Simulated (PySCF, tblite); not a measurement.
# C5H14AlNS2: geometry, infrared bands and NMR shifts

Aim: predict the infrared bands and NMR shifts of C5H14AlNS2 (`C[S][Al@@H-]([NH3+])[S]CC1CC1`).

Computed with tblite 0.8.0 and PySCF 2.14.0, with density-fitted response routines of our own, on a single molecule in the gas phase. Atoms count from 0, in the outputs and in this text.

## 1. Starting geometry

23 atoms, charge 0, multiplicity 1; geometry from: force field or distance geometry start.

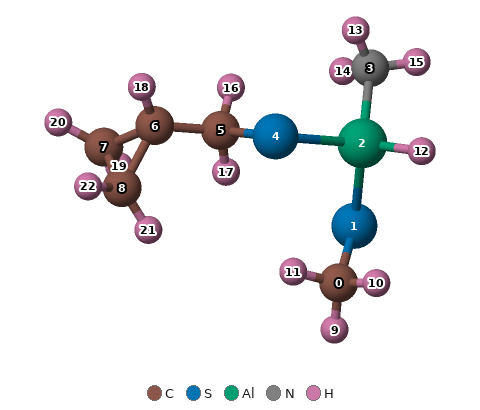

As it starts; carbon brown, sulfur blue, aluminium teal, nitrogen grey, hydrogen pink, atoms numbered; sticks join atoms by distance.

## 2. Optimising the geometry with GFN2-xTB

What the job is given:

```
{"job": {"kind": "relax", "xc": "GFN2-xTB", "basis": "xTB"}, "charge": 0, "multiplicity": 1}
C      2.373600    -2.115800     0.057900
S      2.395700    -0.952700    -1.354800
Al     2.162400     0.917200    -0.076200
N      1.932500     2.439500    -1.235500
S      0.331500     0.726700     1.282900
C     -0.864100     0.463600    -0.078100
C     -2.255000     0.277700     0.514900
C     -3.221000    -0.500400    -0.349600
C     -2.618800    -1.159200     0.883100
H      2.518300    -3.144700    -0.315100
H      3.171200    -1.871300     0.777000
H      1.375600    -2.071300     0.568400
H      3.452400     1.125700     0.828300
H      1.443800     3.196500    -0.718400
H      1.366700     2.171500    -2.062200
H      2.864500     2.779200    -1.528800
H     -0.873900     1.362500    -0.729000
H     -0.549100    -0.421300    -0.679600
H     -2.713800     1.072400     1.152000
H     -2.818900    -0.896000    -1.305900
H     -4.295200    -0.207400    -0.228000
H     -1.859700    -1.927800     0.660400
H     -3.323400    -1.237600     1.747200
```

Command:

```
OMP_NUM_THREADS=1 python probes_run.py task.json out
```

One launch serves the whole session: the jobs run in the order shown.

The program printed:

```text
step      E/eV     max force
  0    -771.22130    2.336
  1    -771.48000    1.718
  2    -771.69353    0.704
  3    -771.73273    0.446
  4    -771.77672    0.363
  5    -771.79475    0.307
  6    -771.80712    0.212
  7    -771.81144    0.147
  8    -771.81429    0.114
  9    -771.81666    0.116
 10    -771.81901    0.142
 11    -771.82177    0.153
 12    -771.82543    0.155
 13    -771.82949    0.127
 14    -771.83279    0.133
 15    -771.83495    0.108
 16    -771.83657    0.073
 17    -771.83801    0.074
 18    -771.83922    0.095
 19    -771.84020    0.107
 20    -771.84108    0.082
 21    -771.84184    0.061
 22    -771.84242    0.053
 23    -771.84298    0.052
 24    -771.84378    0.069
 25    -771.84509    0.096
 26    -771.84704    0.121
 27    -771.84951    0.098
 28    -771.85229    0.121
 29    -771.85530    0.131
 30    -771.85852    0.133
 31    -771.86180    0.133
 32    -771.86467    0.113
 33    -771.86691    0.096
 34    -771.86893    0.111
 35    -771.87091    0.096
 36    -771.87250    0.084
 37    -771.87359    0.071
 38    -771.87446    0.073
 39    -771.87534    0.067
 40    -771.87610    0.059
 41    -771.87655    0.083
 42    -771.87698    0.056
 43    -771.87738    0.048
 44    -771.87786    0.060
 45    -771.87834    0.059
 46    -771.87870    0.039
 47    -771.87898    0.038
 48    -771.87935    0.048
 49    -771.87999    0.069
 50    -771.88110    0.100
 51    -771.88264    0.112
 52    -771.88418    0.083
 53    -771.88527    0.069
 54    -771.88601    0.076
 55    -771.88668    0.098
 56    -771.88738    0.089
 57    -771.88808    0.060
 58    -771.88868    0.054
 59    -771.88920    0.058
 60    -771.88968    0.068
 61    -771.89017    0.067
 62    -771.89069    0.049
 63    -771.89126    0.051
 64    -771.89189    0.065
 65    -771.89260    0.068
 66    -771.89338    0.087
 67    -771.89416    0.083
 68    -771.89499    0.085
 69    -771.89572    0.074
 70    -771.89632    0.052
 71    -771.89679    0.051
 72    -771.89739    0.062
 73    -771.89806    0.073
 74    -771.89879    0.070
 75    -771.89946    0.057
 76    -771.90013    0.062
 77    -771.90083    0.082
 78    -771.90180    0.080
 79    -771.90307    0.089
 80    -771.90446    0.087
 81    -771.90601    0.096
 82    -771.90736    0.096
 83    -771.90846    0.092
 84    -771.90944    0.105
 85    -771.91066    0.137
 86    -771.91298    0.185
 87    -771.91652    0.153
 88    -771.92001    0.143
 89    -771.92351    0.143
 90    -771.92580    0.200
 91    -771.92872    0.140
 92    -771.93137    0.141
 93    -771.93418    0.126
 94    -771.93600    0.131
 95    -771.93786    0.105
 96    -771.94078    0.142
 97    -771.94339    0.162
 98    -771.94858    0.207
 99    -771.95368    0.155
100    -771.95821    0.141
101    -771.96132    0.145
102    -771.96508    0.167
103    -771.96891    0.168
104    -771.97254    0.166
105    -771.97665    0.147
106    -771.97941    0.122
107    -771.98084    0.092
108    -771.98188    0.084
109    -771.98307    0.114
110    -771.98453    0.112
111    -771.98671    0.081
112    -771.98809    0.093
113    -771.98971    0.082
114    -771.99122    0.105
115    -771.99301    0.125
116    -771.99535    0.118
117    -771.99840    0.114
118    -772.00056    0.115
119    -772.00228    0.103
120    -772.00392    0.092
121    -772.00566    0.111
122    -772.00768    0.100
123    -772.00915    0.075
124    -772.01020    0.055
125    -772.01093    0.051
126    -772.01160    0.052
127    -772.01216    0.047
128    -772.01260    0.040
129    -772.01303    0.037
130    -772.01355    0.050
131    -772.01417    0.049
132    -772.01479    0.049
133    -772.01539    0.056
134    -772.01614    0.060
135    -772.01730    0.085
136    -772.01888    0.085
137    -772.02062    0.088
138    -772.02230    0.096
139    -772.02385    0.087
140    -772.02554    0.131
141    -772.02758    0.116
142    -772.03054    0.109
143    -772.03305    0.086
144    -772.03505    0.140
145    -772.03843    0.152
146    -772.04274    0.174
147    -772.04735    0.168
148    -772.05011    0.203
149    -772.05717    0.180
150    -772.06246    0.138
151    -772.06823    0.157
152    -772.07318    0.124
153    -772.07670    0.100
154    -772.07934    0.120
155    -772.08143    0.113
156    -772.08393    0.086
157    -772.08637    0.129
158    -772.08875    0.119
159    -772.09153    0.146
160    -772.09524    0.136
161    -772.09907    0.170
162    -772.10295    0.105
163    -772.10660    0.129
164    -772.10999    0.216
165    -772.11377    0.127
166    -772.11751    0.114
167    -772.12035    0.114
168    -772.12287    0.114
169    -772.12538    0.107
170    -772.12744    0.120
171    -772.12900    0.106
172    -772.13008    0.080
173    -772.13090    0.067
174    -772.13156    0.057
175    -772.13220    0.048
176    -772.13262    0.045
177    -772.13295    0.047
178    -772.13328    0.040
179    -772.13368    0.034
180    -772.13405    0.032
181    -772.13438    0.033
182    -772.13469    0.041
183    -772.13505    0.046
184    -772.13550    0.046
185    -772.13598    0.061
186    -772.13640    0.068
187    -772.13676    0.060
188    -772.13711    0.048
189    -772.13753    0.053
190    -772.13804    0.054
191    -772.13866    0.056
192    -772.13938    0.060
193    -772.14013    0.057
194    -772.14064    0.068
195    -772.14125    0.069
196    -772.14171    0.047
197    -772.14223    0.047
198    -772.14259    0.051
199    -772.14317    0.047
200    -772.14367    0.036
201    -772.14420    0.051
202    -772.14469    0.048
203    -772.14512    0.041
204    -772.14549    0.051
205    -772.14594    0.051
206    -772.14650    0.051
207    -772.14693    0.041
208    -772.14718    0.033
209    -772.14742    0.031
210    -772.14765    0.033
211    -772.14787    0.039
212    -772.14802    0.026
213    -772.14814    0.021
214    -772.14824    0.023
215    -772.14837    0.026
216    -772.14849    0.026
217    -772.14858    0.021
218    -772.14864    0.022
219    -772.14870    0.018
220    -772.14875    0.017
221    -772.14882    0.016
222    -772.14890    0.019
223    -772.14902    0.031
224    -772.14919    0.042
225    -772.14943    0.038
226    -772.14970    0.027
227    -772.14993    0.026
228    -772.15007    0.033
229    -772.15016    0.024
230    -772.15024    0.022
231    -772.15038    0.020
232    -772.15046    0.021
233    -772.15055    0.015
234    -772.15059    0.008
```

Step by step: (not every step is listed)

```csv
step,energy from step 0 (eV),largest force (eV/Å)
0,0.0000,2.3364
1,-0.2587,1.7176
2,-0.4722,0.7044
3,-0.5114,0.4457
4,-0.5554,0.3633
5,-0.5734,0.3074
6,-0.5858,0.2124
7,-0.5901,0.1466
8,-0.5930,0.1145
30,-0.6372,0.1327
52,-0.6629,0.0830
74,-0.6775,0.0696
96,-0.7195,0.1418
118,-0.7793,0.1145
140,-0.8042,0.1313
162,-0.8816,0.1046
184,-0.9142,0.0461
206,-0.9252,0.0512
228,-0.9288,0.0329
229,-0.9289,0.0244
230,-0.9289,0.0223
231,-0.9291,0.0197
232,-0.9292,0.0212
233,-0.9292,0.0151
234,-0.9293,0.0081
```

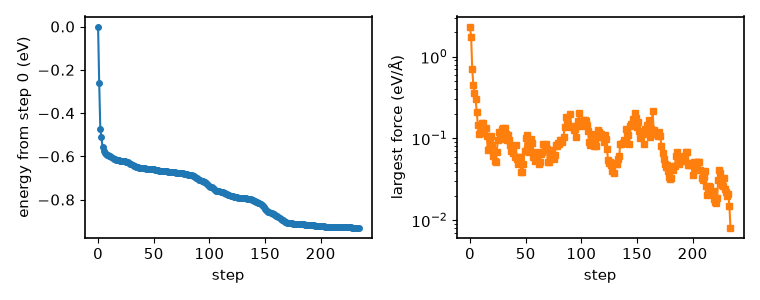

Energy and largest force along the relaxation.

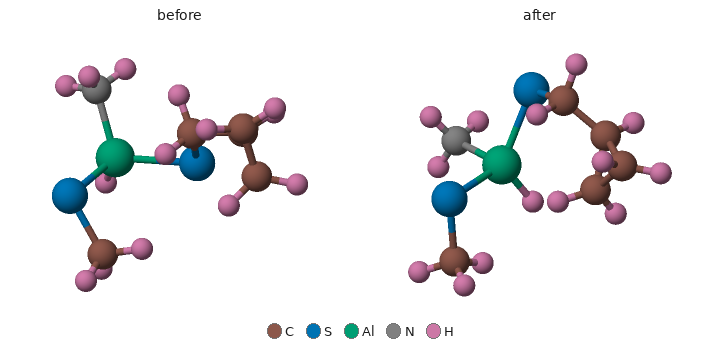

Before and after, at one scale.

Distances of close pairs at the start and the end, largest changes first:

```csv
bond,before (Å),after (Å),change (Å)
Al2–N3,1.927,2.093,+0.166
Al2–S4,2.288,2.220,-0.069
Al2–H12,1.589,1.539,-0.051
S1–Al2,2.277,2.229,-0.048
C7–H20,1.120,1.080,-0.040
C8–H22,1.118,1.080,-0.038
C0–H11,1.122,1.085,-0.037
C6–H18,1.117,1.084,-0.033
```

The final coordinates are the input of the step that follows.

## 3. Harmonic vibrations with GFN2-xTB

What the job is given:

```
{"job": {"kind": "ir", "xc": "GFN2-xTB", "basis": "xTB"}, "charge": 0, "multiplicity": 1}
C      2.403531    -2.138999    -0.351028
S      1.513304    -1.123716    -1.581155
Al     1.080235     0.581576    -0.212449
N      2.696829     1.873353    -0.527700
S     -0.408437     2.132002    -0.765855
C     -1.915154     1.087699    -0.898219
C     -2.294291     0.498752     0.429078
C     -3.055423    -0.790961     0.474260
C     -1.614432    -0.756870     0.888876
H      3.435363    -2.242867    -0.672000
H      2.358642    -1.674007     0.632183
H      1.931962    -3.115967    -0.319739
H      1.325941     0.285115     1.277098
H      2.495892     2.721113    -0.000349
H      2.734014     2.132165    -1.515353
H      3.616876     1.535247    -0.252156
H     -2.694723     1.750208    -1.277212
H     -1.720519     0.304050    -1.632689
H     -2.522456     1.243554     1.182567
H     -3.302042    -1.267517    -0.462637
H     -3.805057    -0.920481     1.240274
H     -0.893337    -1.217815     0.220035
H     -1.371472    -0.868652     1.935045
```

The program printed:

```text
mode    cm-1     km/mol
  1      -2.8      5.34
  2      23.2      1.50
  3      59.6     12.18
  4      65.9      7.27
  5      83.5      0.96
  6      92.5      6.20
  7      99.8      6.64
  8     110.7      0.87
  9     122.6      3.81
 10     147.3     14.28
 11     181.5      3.37
 12     200.6      2.83
 13     340.5      7.82
 14     351.2      2.78
 15     372.7     39.99
 16     395.1     37.85
 17     400.3      3.58
 18     420.6     56.27
 19     518.3     33.55
 20     569.0    293.48
 21     632.8    524.07
 22     714.5     20.18
 23     717.8     24.53
 24     802.3      0.12
 25     831.6      0.43
 26     870.3      1.16
 27     877.0      1.59
 28     945.4      4.31
 29     950.8      1.04
 30     974.0      6.37
 31    1012.3      4.46
 32    1046.3      1.29
 33    1067.5      0.98
 34    1094.2      1.04
 35    1106.1      0.32
 36    1149.6      0.55
 37    1193.9      0.80
 38    1226.8     31.72
 39    1233.2    303.14
 40    1248.8      0.47
 41    1320.9      3.89
 42    1377.8      1.22
 43    1426.5      0.03
 44    1446.9      0.77
 45    1450.5      3.02
 46    1465.2     45.57
 47    1468.8      1.63
 48    1474.6     50.38
 49    1482.3      0.69
 50    1786.2    265.83
 51    2956.0      9.82
 52    2976.4     16.87
 53    2981.7      4.22
 54    3000.0     23.44
 55    3032.0     14.45
 56    3040.3      7.53
 57    3044.5     24.83
 58    3084.2      8.24
 59    3086.5     24.93
 60    3102.1     43.76
 61    3331.8     44.56
 62    3373.3     46.21
 63    3378.5      7.64
```

Which atoms move in the most intense modes:

```csv
cm⁻¹,km/mol,atoms
421,56.3,"Al2 30 %, S1 19 %, S4 17 %, H12 13 %"
569,293.5,H12 75 %
633,524.1,"H12 74 %, Al2 14 %"
1233,303.1,"H14 29 %, H13 28 %, H15 27 %, N3 15 %"
1465,45.6,"H15 46 %, H14 25 %, H13 12 %"
1475,50.4,"H13 50 %, H14 33 %, H15 11 %"
1786,265.8,H12 97 %
3373,46.2,"H13 50 %, H15 46 %"
```

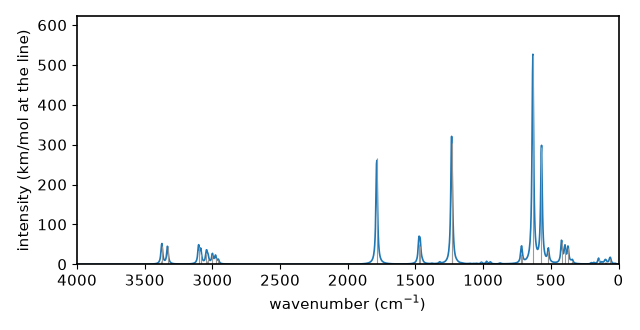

The infrared spectrum from these modes, unscaled. Lines are broadened to a width of 14 cm⁻¹ (Lorentzian).

## 4. NMR shieldings: PBE0/pcSseg-1

The job, as its differences from that of step 3:

```diff
@@ -1,2 +1,2 @@
-{"job": {"kind": "ir", "xc": "GFN2-xTB", "basis": "xTB"}, "charge": 0, "multiplicity": 1}
+{"job": {"kind": "nmr", "xc": "PBE0", "basis": "pcSseg-1"}, "charge": 0, "multiplicity": 1}
 C      2.403531    -2.138999    -0.351028
```

Level: GIAO PBE0/pcSseg-1 NMR shielding, non-relativistic, gas phase.

The program printed:

```text
coarse grid: 20048 points
cycle   1  E = -1291.7160032593  dE =  8.140e-01  |g| = 4.474e-01  |ddm| = 4.222e+00
cycle   2  E = -1291.7297211067  dE = -1.372e-02  |g| = 4.370e-01  |ddm| = 1.117e+00
cycle   3  E = -1291.7775546968  dE = -4.783e-02  |g| = 4.848e-02  |ddm| = 5.267e-01
cycle   4  E = -1291.7780220916  dE = -4.674e-04  |g| = 2.079e-02  |ddm| = 7.413e-02
cycle   5  E = -1291.7781232296  dE = -1.011e-04  |g| = 5.308e-03  |ddm| = 2.994e-02
cycle   6  E = -1291.7781291223  dE = -5.893e-06  |g| = 1.768e-03  |ddm| = 7.455e-03
final grid: 177624 points
cycle   7  E = -1291.8313469677  dE = -5.759e-05  |g| = 1.042e-02  |ddm| = 3.700e-02
cycle   8  E = -1291.8313302551  dE =  1.671e-05  |g| = 1.335e-02  |ddm| = 1.993e-02
cycle   9  E = -1291.8313726349  dE = -4.238e-05  |g| = 6.097e-04  |ddm| = 1.202e-02
cycle  10  E = -1291.8313727248  dE = -8.986e-08  |g| = 2.392e-04  |ddm| = 1.133e-03
cycle  11  E = -1291.8313727379  dE = -1.317e-08  |g| = 7.874e-05  |ddm| = 2.841e-04
cycle  12  E = -1291.8313727393  dE = -1.391e-09  |g| = 1.794e-05  |ddm| = 8.385e-05
cycle  13  E = -1291.8313727394  dE = -7.685e-11  |g| = 4.961e-06  |ddm| = 2.568e-05
converged SCF energy = -1291.8313727394

GIAO shielding tensors (ppm)
atom      isotropic    diamagn.    paramagn.     s11        s22        s33       span
  0 C      174.784     251.019     -76.235    162.691    168.738    192.923     30.232
  1 S      727.879    1060.996    -333.118    656.205    710.447    816.984    160.778
  2 Al     404.698     797.340    -392.642    332.808    424.432    456.853    124.045
  3 N      227.715     318.570     -90.855    222.788    229.097    231.261      8.473
  4 S      633.298    1061.794    -428.496    485.779    607.466    806.648    320.869
  5 C      148.575     249.548    -100.973    125.369    150.320    170.036     44.668
  6 C      164.600     253.645     -89.045    128.864    157.052    207.885     79.021
  7 C      176.040     258.646     -82.606    152.423    172.249    203.448     51.025
  8 C      176.709     247.701     -70.993    146.789    171.010    212.327     65.538
  9 H       29.625      29.158       0.467     23.277     26.915     38.685     15.408
 10 H       29.357      31.937      -2.581     23.628     29.692     34.750     11.122
 11 H       29.446      30.300      -0.854     23.263     26.870     38.204     14.941
 12 H       27.199      33.324      -6.125     24.491     26.286     30.819      6.329
 13 H       29.681      29.464       0.217     22.434     27.633     38.976     16.543
 14 H       29.502      28.842       0.659     24.335     26.413     37.758     13.423
 15 H       29.623      28.387       1.236     23.293     25.627     39.950     16.657
 16 H       28.583      30.361      -1.777     21.208     28.197     36.345     15.137
 17 H       29.735      32.491      -2.756     24.751     30.401     34.055      9.304
 18 H       30.507      32.684      -2.178     24.398     28.346     38.776     14.378
 19 H       31.405      32.225      -0.820     25.378     29.451     39.387     14.009
 20 H       31.120      30.772       0.348     25.091     26.292     41.977     16.885
 21 H       31.015      32.399      -1.384     24.633     26.776     41.637     17.003
 22 H       31.198      31.597      -0.399     25.229     27.782     40.582     15.352
```

It took 1.9 min on 1 thread of Arm Neoverse N1, shared host; peak memory 1.1 GiB.

Shifts follow as δ = σ(reference) − σ, with reference shieldings (ppm) from runs at the same level and on the same kind of geometry: 1H TMS 31.72, 13C TMS 186.9, 15N NH3 267.7, 33S CS2 504, 27Al AlH4- 490.0. The references are single molecules in the gas phase, so shifts against H2O, NH3, PH3, H3PO4 or CFCl3 are not on the usual liquid scales and can be off by tens of ppm. Shifts against hydride references such as AlH4− lie on their own scale. Atoms listed in one row are averaged.

```csv
atoms,environment,σ (ppm),δ (ppm)
C5,sp3 CH2 bonded to S,148.6,38.4
C6,three-membered-ring carbon,164.6,22.3
C0,methyl carbon bonded to S,174.8,12.1
C7,three-membered-ring carbon,176.0,10.9
C8,three-membered-ring carbon,176.7,10.2
H12,"hydrogen on an aluminium bonded to N, 2 S",27.20,4.52
H16,hydrogen on an sp3 CH2 bonded to S,28.58,3.13
"H9, H10, H11",hydrogen on a methyl carbon bonded to S,29.48,2.24
"H13, H14, H15",hydrogen on a donor nitrogen of a Lewis adduct,29.60,2.11
H17,hydrogen on an sp3 CH2 bonded to S,29.74,1.98
H18,hydrogen on a three-membered-ring carbon,30.51,1.21
H21,hydrogen on a three-membered-ring carbon,31.02,0.70
H20,hydrogen on a three-membered-ring carbon,31.12,0.60
H22,hydrogen on a three-membered-ring carbon,31.20,0.52
H19,hydrogen on a three-membered-ring carbon,31.41,0.31
S4,"sulfur bonded to C, Al",633,-130
S1,"sulfur bonded to C, Al",728,-224
Al2,"aluminium bonded to N, 2 S, H",404.7,85.3
N3,donor nitrogen of a Lewis adduct,227.7,40.0
```

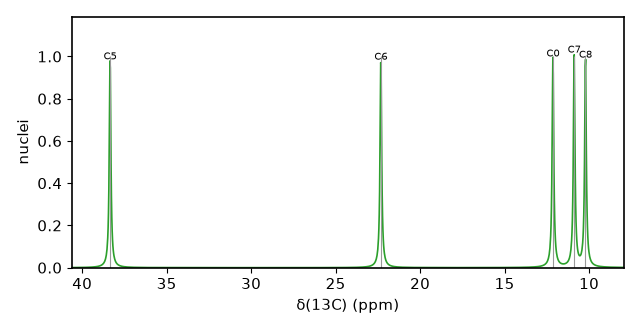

13C lines at the computed shifts, without couplings. Lines are broadened to a width of 0.11 ppm (Lorentzian).

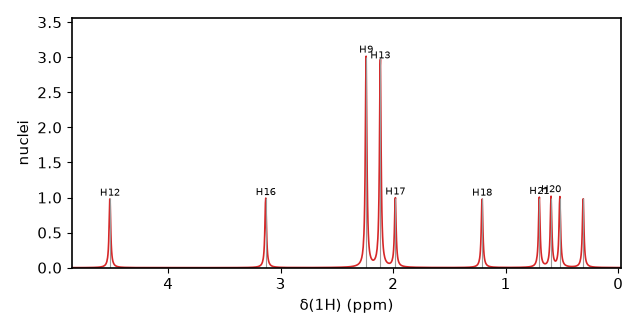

1H lines at the computed shifts, without couplings. Lines are broadened to a width of 0.02 ppm (Lorentzian).

The run also stored atomic charges by several schemes (e):

```csv
atoms,Mulliken,IAO,Hirshfeld,ESP fit
C0,-0.40,-0.49,-0.13,-0.11
S1,-0.44,-0.30,-0.20,-0.43
Al2,0.79,0.60,0.31,0.67
N3,-0.48,-0.61,-0.16,-0.76
S4,-0.42,-0.32,-0.22,-0.47
C5,-0.24,-0.31,-0.07,-0.27
C6,-0.28,-0.13,-0.04,-0.14
C7,-0.17,-0.29,-0.09,-0.39
C8,-0.26,-0.29,-0.09,-0.31
```

Hirshfeld charges:

C0 -0.13; S1 -0.20; Al2 0.31; N3 -0.16; S4 -0.22; C5 -0.07; C6 -0.04; C7 -0.09; C8 -0.09; H9 0.04; H10 0.04; H11 0.04; H12 -0.19; H13 0.15; H14 0.15; H15 0.16; H16 0.04; H17 0.04; H18 0.04; H19 0.05; H20 0.05; H21 0.03; H22 0.05

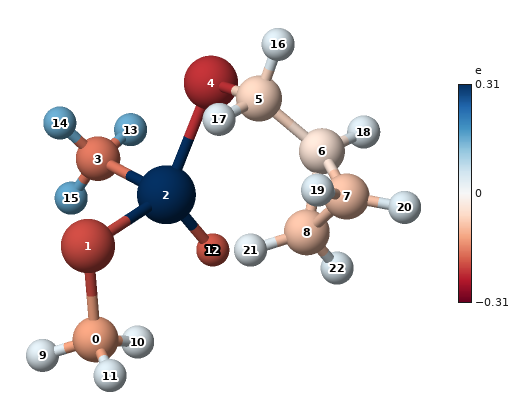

Hirshfeld charges, as colours on the atoms.

Mayer bond orders: C0–S1 0.99, S1–Al2 0.83, Al2–N3 0.36, Al2–S4 0.90, S4–C5 1.01, C5–C6 1.00, C6–C7 0.95, C7–C8 0.97, C8–C6 0.95.

Ring of atoms C6, C7, C8: NICS(0) -43.5, NICS(1) -8.7, NICS(1)zz -21.8 ppm (means of both faces).

In rings of three or four atoms NICS is ruled by the nearby σ bonds, so it says little on aromaticity.

## 5. What came out

```
                                                              quantity                                                           value
                             strongest single infrared mode (GFN2-xTB)                                            633 cm⁻¹, 524 km/mol
                                          zero-point energy (GFN2-xTB)                                                  113.4 kcal/mol
                                13C shifts against TMS (PBE0/pcSseg-1)                                38.4, 22.3, 12.1, 10.9, 10.2 ppm
1H shifts against TMS (PBE0/pcSseg-1, means over atoms taken as alike)  4.52, 3.13, 2.24, 2.11, 1.98, 1.21, 0.70, 0.60, 0.52, 0.31 ppm
                                33S shifts against CS2 (PBE0/pcSseg-1)                                                  -130, -224 ppm
                             27Al shifts against AlH4- (PBE0/pcSseg-1)                                                        85.3 ppm
                                15N shifts against NH3 (PBE0/pcSseg-1)                                                        40.0 ppm
```

The optimisation took 234 steps and gained 0.929 eV; among the close pairs (by a distance rule), Al2–N3 changed most, from 1.927 to 2.093 Å. The lowest mode is slightly imaginary (3i cm⁻¹), a soft motion within the noise of the Hessian, so the minimum is not strictly shown. The strongest single mode, at 633 cm⁻¹, moves mainly H12. Unscaled tight-binding wavenumbers are off by several per cent, some by more. Its intensities can rank the bands wrongly. At PBE0/pcSseg-1: The widest tensor belongs to S4: span 321 ppm, with a paramagnetic part of -428 ppm.
